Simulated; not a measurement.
# Simulated STM of Cu(100)-p(2x2)-Au, bridge site, part 3 of 3

Wanted: filled- and empty-state images of Cu(100)-p(2x2)-Au, bridge site.

Plane-wave DFT, PBE, built-in PAW (the session's first sound run).

So far, work function, upper face (eV): step 2 (relaxation) 4.62; step 3 (images and spectra) 4.63.

## (4) Another functional: hamiltonian.xc = "rpbe"

This step: plane-wave DFT, RPBE, built-in PAW; Tersoff-Hamann images, but for the change named below.

The geometry is kept and the functional is RPBE; other changes against the main runs: but for the change named below files.

Contents of input.yaml:

```yaml
crystal:
  lattice:
    - [5.1053109602, 0.0, 0.0]
    - [0.0, 5.1053109602, 0.0]
    - [0.0, 0.0, 24.8317506077]
  atoms:
    - { symbol: Cu, position: [0.25, 0.25, 0.3423036955] }
    - { symbol: Cu, position: [0.25, 0.75, 0.3423036955] }
    - { symbol: Cu, position: [0.75, 0.25, 0.3423036955] }
    - { symbol: Cu, position: [0.75, 0.75, 0.3423036955] }
    - { symbol: Cu, position: [0.0, 0.0, 0.4149928921] }
    - { symbol: Cu, position: [0.0, 0.5, 0.4149928921] }
    - { symbol: Cu, position: [0.5, 0.0, 0.4149928921] }
    - { symbol: Cu, position: [0.5, 0.5, 0.4149928921] }
    - { symbol: Cu, position: [0.25, 0.2526267638, 0.4885488145] }
    - { symbol: Cu, position: [0.25, 0.7473732362, 0.4885488145] }
    - { symbol: Cu, position: [0.75, 0.2519819761, 0.4894604661] }
    - { symbol: Cu, position: [0.75, 0.7480180239, 0.4894604661] }
    - { symbol: Cu, position: [-0.0061699967, 0.0, 0.5599290887] }
    - { symbol: Cu, position: [0.0018826385, 0.5, 0.5631756992] }
    - { symbol: Cu, position: [0.5061699967, 0.0, 0.5599290887] }
    - { symbol: Cu, position: [0.4981173615, 0.5, 0.5631756992] }
    - { symbol: Au, position: [0.25, 0.0, 0.6444921886] }
kpoints:
  mp_grid: { grid: [12, 12, 1] }
hamiltonian:
  xc: rpbe
scf:
  occupations: { method: fermi_dirac, width: 0.05 }
  convergence: { dr2_threshold: 1.0e-09 }
  n_extra_bands: 33
efield:
  axis: 3
  dipole_correction: true
  ramp_position: 0.97
  ramp_width: 0.06
output:
  band_densities: [{ e_range: [-0.4, 0] }, { e_range: [0, 0.4] }]
  write_potential: true
  write_density: true
  volumetric_format: npy
```

Run with:

```bash
> dft run input.yaml --threads 4 --pin off --max-ram 12288MiB --backend cpu --events-out ev --progress --plain --runs-dir out
```

Numbers of over 12 decimals in the logs are rounded to 6 here.

What it wrote:

```text
[...]
Crystal: 17 atoms, lattice volume = 647.220 Å³
Basis set: ecut = 420 eV, 12643 PW (Γ)
Bands: 195, of which v1, the nominal top of the filled ones, is band 162 counted from 1 (161 counted from 0)
Symmetry: 4 space group operations
[...]
k-points: 49 of 144
[...]
SCF iter   1: F=—  HF=-119244.887857 eV  |F-HF|=—  |Δ(HF+E_count)|=         —  Δρ=5.84e-3  dr2=1.34e-1  ethr=1.77e-3  p=0.015 e·Å  D=4.24e-3 V/Å  ΔV_dip=-0.11 eV  dr2_dipole=4.60e-3  V_vac-E_F(+/−)=4.26/4.36 eV  ⟨swp⟩=6.9  Hψ=38503  notcnv=0  defer=755
[...]
SCF iter  14: F=-119244.888827 eV  HF=-119244.888827 eV  |F-HF|=2.59e-9  |Δ(HF+E_count)|=   2.68e-9  Δρ=2.09e-7  dr2=2.27e-10  ethr=1.00e-12  p=-0.020 e·Å  D=-5.67e-3 V/Å  ΔV_dip=0.14 eV  dr2_dipole=7.89e-12  V_vac-E_F(+/−)=4.47/4.33 eV  ⟨swp⟩=16.4  Hψ=43948  notcnv=0
SCF 1 converged in 14 iterations: F = -119244.888827 eV  dr2 = 2.27e-10
[...]
SCF converged after 14 iterations
Free energy (F): -119244.888827 eV
[...]
Internal energy: -119244.840105 eV  (E = F + TS)
E sigma→0 (E₀):  -119244.864466 eV
Entropy (-TS):   -0.048722 eV (-2.866 meV/atom)
Fermi energy:    2.486889 eV
Dipole field:    D = -0.005668 V/Å  (p = -0.020273 e·Å, saw-weighted, corrected)
Work function:   Φ+ = 4.4728 eV   Φ− = 4.3321 eV
[...]
--- Band table (eV; the first three rows and the last of 49) ---
  k-point 0: bands = [... 158 lower, 2.1643, 2.1767, 2.1806, 2.4532, 2.4533, 2.5022, 2.5442, 2.9363, ... 29 higher]
  k-point 1: bands = [... 158 lower, 1.7698, 2.2257, 2.2371, 2.5149, 2.5536, 2.7410, 3.0044, 3.0642, ... 29 higher]
  k-point 2: bands = [... 158 lower, 1.4174, 2.3716, 2.3791, 2.6521, 2.7184, 2.7887, 3.2287, 3.8281, ... 29 higher]
  k-point 48: bands = [... 158 lower, 1.3493, 1.3858, 1.4288, 2.0714, 2.7285, 2.8267, 2.8318, 3.5998, ... 29 higher]
--- Band densities, each state counted as filled ---
  window                                       electrons  max residual (eV)  cut levels
  e_range: [-0.4, 0]                            2.277778             3.9e-6           0
  e_range: [0, 0.4]                             2.430556             1.7e-5           0
```

Wall time 3.5 min (4 threads of Intel Xeon Platinum 8488C (Sapphire Rapids), shared host); peak memory 7.1 GiB; 14 min of CPU time.

Numbers from this step:

* energy at zero smearing: -119244.8645 eV
* work function, upper face: 4.473 eV
* work function, lower face: 4.332 eV
* dipole along the normal: -0.02027 e·Å
* decay constant at -0.4 V: 1.191 Å⁻¹
* decay constant at +0.4 V: 1.172 Å⁻¹
* step between the vacuum levels: 0.1407 eV

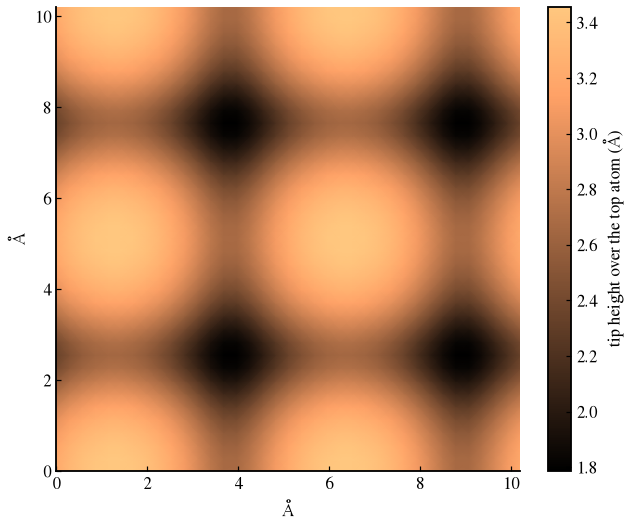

Tip height over the top atom over a1 and a2. Constant current at the density 4.965e-05 e/Å^3, sample bias -0.4 V. The cell is repeated, with its origin at the lower left corner.

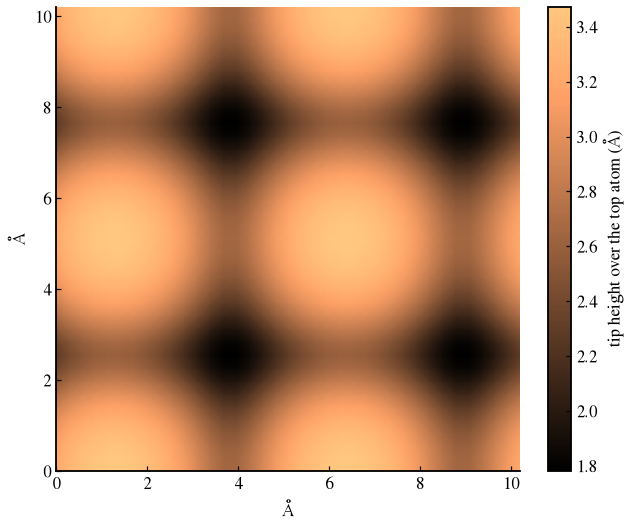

Tip height over the top atom over a1 and a2. Constant current at the density 6.303e-05 e/Å^3, sample bias +0.4 V. The cell is repeated, with its origin at the lower left corner.

The work function comes to 4.47 eV, -0.15 eV from the first level.

## (5) Another functional: hamiltonian.xc = "lda"

This step: plane-wave DFT, LDA, built-in PAW; Tersoff-Hamann images, but for the change named below.

The geometry is kept and the functional is LDA; other changes against the main runs: but for the change named below files.

input.yaml, as its differences from that of step 4:

```diff
@@ -26,3 +26,3 @@
 hamiltonian:
-  xc: rpbe
+  xc: lda
 scf:
```

What it wrote:

```text
[...]
Crystal: 17 atoms, lattice volume = 647.220 Å³
Basis set: ecut = 420 eV, 12643 PW (Γ)
Bands: 195, of which v1, the nominal top of the filled ones, is band 162 counted from 1 (161 counted from 0)
Symmetry: 4 space group operations
[...]
k-points: 49 of 144
[...]
SCF iter   1: F=—  HF=-117748.441343 eV  |F-HF|=—  |Δ(HF+E_count)|=         —  Δρ=1.27e-2  dr2=5.19e-1  ethr=1.77e-3  p=0.015 e·Å  D=4.24e-3 V/Å  ΔV_dip=-0.11 eV  dr2_dipole=1.78e-3  V_vac-E_F(+/−)=4.73/4.83 eV  ⟨swp⟩=7.3  Hψ=39328  notcnv=0  defer=771
[...]
SCF iter  13: F=-117748.332655 eV  HF=-117748.332655 eV  |F-HF|=4.23e-9  |Δ(HF+E_count)|=   1.00e-9  Δρ=3.53e-7  dr2=6.18e-10  ethr=1.00e-12  p=-0.017 e·Å  D=-4.82e-3 V/Å  ΔV_dip=0.12 eV  dr2_dipole=1.88e-12  V_vac-E_F(+/−)=4.99/4.87 eV  ⟨swp⟩=16.7  Hψ=44364  notcnv=0
SCF 1 converged in 13 iterations: F = -117748.332655 eV  dr2 = 6.18e-10
[...]
SCF converged after 13 iterations
Free energy (F): -117748.332655 eV
[...]
Internal energy: -117748.284993 eV  (E = F + TS)
E sigma→0 (E₀):  -117748.308824 eV
Entropy (-TS):   -0.047661 eV (-2.804 meV/atom)
Fermi energy:    1.932076 eV
Dipole field:    D = -0.004817 V/Å  (p = -0.017229 e·Å, saw-weighted, corrected)
Work function:   Φ+ = 4.9884 eV   Φ− = 4.8688 eV
[...]
--- Band table (eV; the first three rows and the last of 49) ---
  k-point 0: bands = [... 158 lower, 1.6226, 1.6308, 1.6351, 1.9120, 1.9121, 1.9641, 2.0094, 2.4001, ... 29 higher]
  k-point 1: bands = [... 158 lower, 1.2289, 1.6815, 1.6885, 1.9761, 2.0161, 2.2187, 2.4647, 2.5202, ... 29 higher]
  k-point 2: bands = [... 158 lower, 0.8560, 1.8209, 1.8262, 2.1146, 2.1832, 2.2567, 2.6951, 3.2869, ... 29 higher]
  k-point 48: bands = [... 158 lower, 0.7829, 0.8242, 0.8678, 1.5093, 2.1585, 2.2611, 2.2670, 3.0384, ... 29 higher]
--- Band densities, each state counted as filled ---
  window                                       electrons  max residual (eV)  cut levels
  e_range: [-0.4, 0]                            2.277778             2.7e-6           0
  e_range: [0, 0.4]                             2.458333             3.0e-5           0
```

Run time: 3.4 min. Hardware: 4 threads; peak memory 7 GiB.

This step gave:

```yaml
energy_at_zero_smearing: -117748.3088 eV
work_function_upper_face: 4.988 eV
work_function_lower_face: 4.869 eV
dipole_along_the_normal: -0.01723 e·Å
decay_constant_at_minus_0p4_v: 1.264 Å⁻¹
decay_constant_at_plus_0p4_v: 1.248 Å⁻¹
step_between_the_vacuum_levels: 0.1196 eV
```

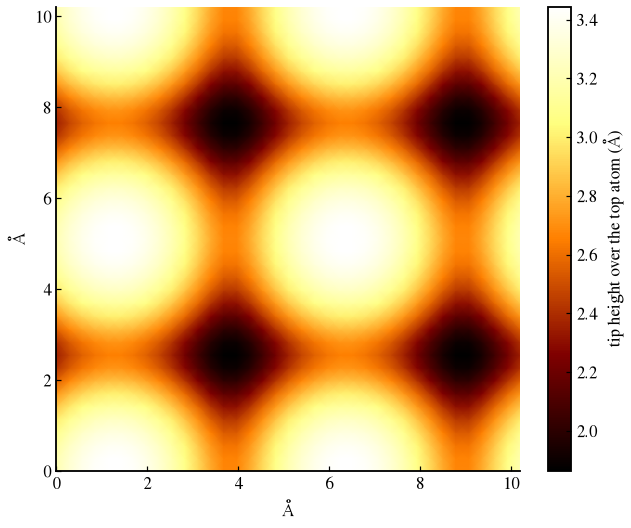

Tip height over the top atom over a1 and a2. Constant current at the density 3.641e-05 e/Å^3, sample bias -0.4 V. The cell is repeated, with its origin at the lower left corner.

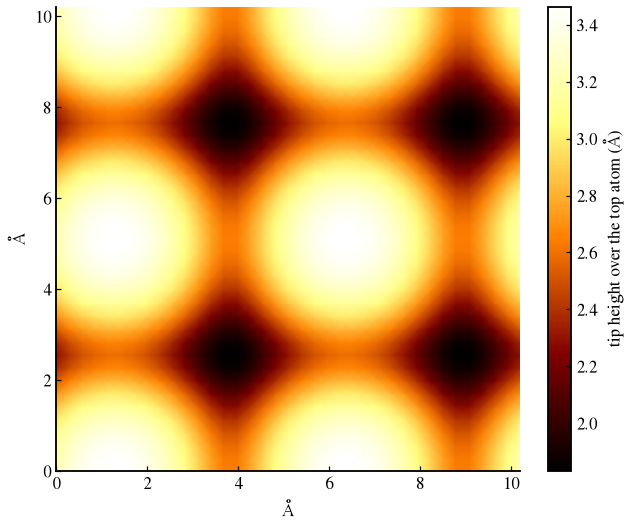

Tip height over the top atom over a1 and a2. Constant current at the density 4.797e-05 e/Å^3, sample bias +0.4 V. The cell is repeated, with its origin at the lower left corner.

The work function comes to 4.99 eV, +0.36 eV from the first level.

## (6) Varying the input

This step: plane-wave DFT, PBE, built-in PAW; Tersoff-Hamann images.

A run with a changed input: it repeats the earlier run that gave the images with kpoints.mp_grid.grid from [12, 12, 1] to [3, 3, 1]; its output block differs too.

input.yaml, as its differences from that of step 5:

```diff
@@ -24,5 +24,5 @@
 kpoints:
-  mp_grid: { grid: [12, 12, 1] }
+  mp_grid: { grid: [3, 3, 1] }
 hamiltonian:
-  xc: lda
+  xc: pbe
 scf:
```

What it wrote:

```text
[...]
Crystal: 17 atoms, lattice volume = 647.220 Å³
Basis set: ecut = 420 eV, 12643 PW (Γ)
Bands: 195, of which v1, the nominal top of the filled ones, is band 162 counted from 1 (161 counted from 0)
Symmetry: 4 space group operations
[...]
k-points: 4 of 9
[...]
SCF iter   1: F=—  HF=-119146.562938 eV  |F-HF|=—  |Δ(HF+E_count)|=         —  Δρ=2.95e-3  dr2=2.81e-1  ethr=1.77e-3  p=0.015 e·Å  D=4.24e-3 V/Å  ΔV_dip=-0.11 eV  dr2_dipole=1.50e-2  V_vac-E_F(+/−)=4.24/4.35 eV  ⟨swp⟩=7.0  Hψ=3111  notcnv=0  defer=69
[...]
SCF iter  14: F=-119146.557731 eV  HF=-119146.557731 eV  |F-HF|=1.72e-9  |Δ(HF+E_count)|=   3.36e-9  Δρ=2.48e-7  dr2=3.58e-10  ethr=1.00e-12  p=-0.023 e·Å  D=-6.30e-3 V/Å  ΔV_dip=0.16 eV  dr2_dipole=1.12e-11  V_vac-E_F(+/−)=4.71/4.55 eV  ⟨swp⟩=17.8  Hψ=3504  notcnv=0
SCF 1 converged in 14 iterations: F = -119146.557731 eV  dr2 = 3.58e-10
[...]
SCF converged after 14 iterations
Free energy (F): -119146.557731 eV
[...]
Internal energy: -119146.499511 eV  (E = F + TS)
E sigma→0 (E₀):  -119146.528621 eV
Entropy (-TS):   -0.058221 eV (-3.425 meV/atom)
Fermi energy:    2.316913 eV
Dipole field:    D = -0.006298 V/Å  (p = -0.022526 e·Å, saw-weighted, corrected)
Work function:   Φ+ = 4.7101 eV   Φ− = 4.5537 eV
[...]
--- Band table (eV) ---
  k-point 0: bands = [... 158 lower, 1.8586, 1.8672, 1.8707, 2.1742, 2.1743, 2.2315, 2.2695, 2.7057, ... 29 higher]
  k-point 1: bands = [... 158 lower, 1.4020, 2.0039, 2.4243, 2.4461, 3.1597, 3.1946, 3.4578, 3.5814, ... 29 higher]
  k-point 2: bands = [... 158 lower, 1.4769, 2.0664, 2.4272, 2.4371, 3.1895, 3.2253, 3.3821, 3.5834, ... 29 higher]
  k-point 3: bands = [... 158 lower, 1.0654, 1.0986, 1.2640, 1.9870, 2.4360, 2.6068, 2.8761, 3.9249, ... 29 higher]
--- Band densities, each state counted as filled ---
  window                                       electrons  max residual (eV)  cut levels
  e_range: [-0.4, 0]                            2.666667             1.9e-6           0
  e_range: [0, 0.4]                             3.777778             1.9e-5           0
```

It took 19 s on 4 threads; peak memory 2.4 GiB.

```
                                    quantity  this run  earlier run  difference
              work function, upper face (eV)     4.710        4.625       0.085
              work function, lower face (eV)     4.554        4.509       0.045
               dipole along the normal (e·Å)  -0.02253     -0.01672     -0.0058
              decay constant at -0.4 V (Å⁻¹)     1.226        1.214       0.012
corrugation at -0.4 V, setpoint from 3 Å (Å)     1.412        1.665       -0.25
              decay constant at +0.4 V (Å⁻¹)     1.066        1.195       -0.13
corrugation at +0.4 V, setpoint from 3 Å (Å)     1.483        1.686       -0.20
```

What moves beyond 0.01 in its unit (for the dipole 0.5 % and 5e-5 e·Å, for corrugations under 0.1 Å a tenth of their size): dipole along the normal (-0.00581 e·Å), corrugation at -0.4 V, setpoint from 3 Å (-0.253 Å), corrugation at +0.4 V, setpoint from 3 Å (-0.203 Å), decay constant at +0.4 V (-0.13 Å⁻¹) and work function, upper face (+0.0851 eV), among others.

The change shows in the results, which are not taken further.

## (7) Varying the input

Another changed input: it repeats the earlier run that gave the images with kpoints.mp_grid.grid from [12, 12, 1] to [15, 15, 1] and basis.ecutwfc to 250 eV; its output block differs too.

input.yaml, as its differences from that of step 6:

```diff
@@ -24,3 +24,3 @@
 kpoints:
-  mp_grid: { grid: [3, 3, 1] }
+  mp_grid: { grid: [15, 15, 1] }
 hamiltonian:
@@ -41 +41,3 @@
   volumetric_format: npy
+basis:
+  ecutwfc: "250 eV"
```

What it wrote:

```text
Warning: basis.ecutwfc = 250 eV is below the records' recommended 420 eV, and the density's cutoff is lower with it unless basis.ecutrho_ratio is high enough to keep the records' density cutoff: compare with a run at a higher cutoff
[...]
Crystal: 17 atoms, lattice volume = 647.220 Å³
Basis set: ecut = 250 eV, 5849 PW (Γ)
Bands: 195, of which v1, the nominal top of the filled ones, is band 162 counted from 1 (161 counted from 0)
Symmetry: 4 space group operations
[...]
k-points: 64 of 225
[...]
SCF iter   1: F=—  HF=-119109.459544 eV  |F-HF|=—  |Δ(HF+E_count)|=         —  Δρ=2.64e-2  dr2=1.79e0  ethr=1.77e-3  p=0.015 e·Å  D=4.29e-3 V/Å  ΔV_dip=-0.11 eV  dr2_dipole=4.87e-3  V_vac-E_F(+/−)=4.25/4.36 eV  ⟨swp⟩=6.6  Hψ=49663  notcnv=0  defer=1020
[...]
SCF iter  15: F=-119105.247447 eV  HF=-119105.247447 eV  |F-HF|=4.66e-10  |Δ(HF+E_count)|=  3.64e-10  Δρ=3.21e-7  dr2=5.45e-10  ethr=1.00e-12  p=-0.037 e·Å  D=-1.02e-2 V/Å  ΔV_dip=0.25 eV  dr2_dipole=1.27e-12  V_vac-E_F(+/−)=4.77/4.52 eV  ⟨swp⟩=14.8  Hψ=49323  notcnv=0
WARN: efield: at this solve's end the planar-averaged density reaches 8.66e-5 e/Å³ inside the ramp window [0.9297, 0.0703] (bound 1e-5 e/Å³), and -4.83e-5 e/Å³ on another of its planes; by the running means of the window's planes the mean density over a ramp is at most 3.46e-5 e/Å³, which is held to the bound (the quickstart, § The vacuum guard, A window that rings); the window's nearer edge stands 6.76 Å from this s [...]
SCF 1 converged in 15 iterations: F = -119105.247447 eV  dr2 = 5.45e-10
[...]
SCF converged after 15 iterations
Free energy (F): -119105.247447 eV
[...]
Internal energy: -119105.205378 eV  (E = F + TS)
E sigma→0 (E₀):  -119105.226413 eV
Entropy (-TS):   -0.042069 eV (-2.475 meV/atom)
Fermi energy:    2.211358 eV
Dipole field:    D = -0.010224 V/Å  (p = -0.036569 e·Å, saw-weighted, corrected)
Work function:   Φ+ = 4.7713 eV   Φ− = 4.5181 eV
[...]
Vacuum region:   at the solve's end the planar-averaged density reaches 8.66e-5 e/Å³ inside the ramp window [0.9297, 0.0703] (bound 1e-5 e/Å³), and -4.83e-5 e/Å³ on another of its planes; by the running means of the window's planes the mean density over a ramp is at most 3.46e-5 e/Å³, which is held to the bound (the quickstart, § The vacuum guard, A window that rings)
[...]
--- Band table (eV; the first three rows and the last of 64) ---
  k-point 0: bands = [... 158 lower, 1.8372, 1.8393, 1.8453, 2.2048, 2.2053, 2.2771, 2.3205, 2.7490, ... 29 higher]
  k-point 1: bands = [... 158 lower, 1.6245, 1.8708, 1.8735, 2.2510, 2.3109, 2.5269, 2.5969, 2.8030, ... 29 higher]
  k-point 2: bands = [... 158 lower, 1.1486, 1.9601, 1.9609, 2.3925, 2.4247, 2.5968, 2.9401, 3.2394, ... 29 higher]
  k-point 63: bands = [... 158 lower, 0.8513, 0.9472, 1.0969, 1.6656, 2.3038, 2.4862, 2.7502, 3.3395, ... 29 higher]
--- Band densities, each state counted as filled ---
  window                                       electrons  max residual (eV)  cut levels
  e_range: [-0.4, 0]                            2.080000             3.5e-6           0
  e_range: [0, 0.4]                             2.293333             1.6e-5           0
```

Run time: 2.4 min. Hardware: 4 threads; peak memory 4.2 GiB.

```
                                    quantity  this run  earlier run  difference
              work function, upper face (eV)     4.771        4.625        0.15
              work function, lower face (eV)     4.518        4.509      0.0091
               dipole along the normal (e·Å)  -0.03657     -0.01672      -0.020
              decay constant at -0.4 V (Å⁻¹)     1.193        1.214      -0.021
corrugation at -0.4 V, setpoint from 3 Å (Å)     1.579        1.665      -0.086
              decay constant at +0.4 V (Å⁻¹)     1.181        1.195      -0.015
corrugation at +0.4 V, setpoint from 3 Å (Å)     1.667        1.686      -0.019
```

What moves beyond 0.01 in its unit (for the dipole 0.5 % and 5e-5 e·Å, for corrugations under 0.1 Å a tenth of their size): dipole along the normal (-0.0199 e·Å), work function, upper face (+0.146 eV), corrugation at -0.4 V, setpoint from 3 Å (-0.0858 Å), decay constant at -0.4 V (-0.0213 Å⁻¹) and corrugation at +0.4 V, setpoint from 3 Å (-0.0192 Å), among others.

With this change the program also warns of density in the ramp of the sawtooth; these numbers are not the system's.

## (8) What came out

| Property | Result |
| --- | --- |
| work function | 4.63 eV |
| filled states, sample bias -0.05 V, setpoint the mean density at 3 Å | corrugation 1.8 Å, highest over Au |
| filled states, sample bias -0.05 V, setpoint the mean density at 4.5 Å | corrugation 1.1 Å, highest over Au |
| filled states, sample bias -0.4 V, setpoint the mean density at 3 Å | corrugation 1.7 Å, highest over Au |
| filled states, sample bias -0.4 V, setpoint the mean density at 4.5 Å | corrugation 0.97 Å, highest over Au |
| filled states, sample bias -1.2 V, setpoint the mean density at 3 Å | corrugation 1.7 Å, highest over Au |
| filled states, sample bias -1.2 V, setpoint the mean density at 4.5 Å | corrugation 0.90 Å, highest over Au |
| empty states, sample bias +0.05 V, setpoint the mean density at 3 Å | corrugation 1.1 Å, highest over Au |
| empty states, sample bias +0.05 V, setpoint the mean density at 4.5 Å | corrugation 0.61 Å, highest over Au |
| empty states, sample bias +0.4 V, setpoint the mean density at 3 Å | corrugation 1.7 Å, highest over Au |
| empty states, sample bias +0.4 V, setpoint the mean density at 4.5 Å | corrugation 1.0 Å, highest over Au |
| empty states, sample bias +1.2 V, setpoint the mean density at 3 Å | corrugation 1.6 Å, highest over Au |
| empty states, sample bias +1.2 V, setpoint the mean density at 4.5 Å | corrugation 0.80 Å, highest over Au |

In words: The bright spots lie over Au in the filled states and over Au in the empty states, with corrugations from 0.61 to 1.8 Å. Between 3 and 5 Å the density falls as exp(−2κz) with κ from 1.06 to 1.24 Å⁻¹, so the current drops by a factor of 8.4 to 12 per ångström. Windows of 0.1 eV or less hold few states of the mesh, so their images are sensitive to sampling. The Tersoff-Hamann model takes an s-wave tip and leaves out forces between tip and sample. The in-plane cell was held at the value typed in, not relaxed. Spin-orbit coupling is left out, which matters for the bands of elements this heavy.

[Logs are printed without paths, hosts, clocks, repeated set-up lines and the standing remarks that a program may print on its own settings, such as how far it seeks lower states.]

[Hosts, paths, dates, database ids (printed as entryN), source tags and the programs' standing remarks are cut or masked in the printed files.]
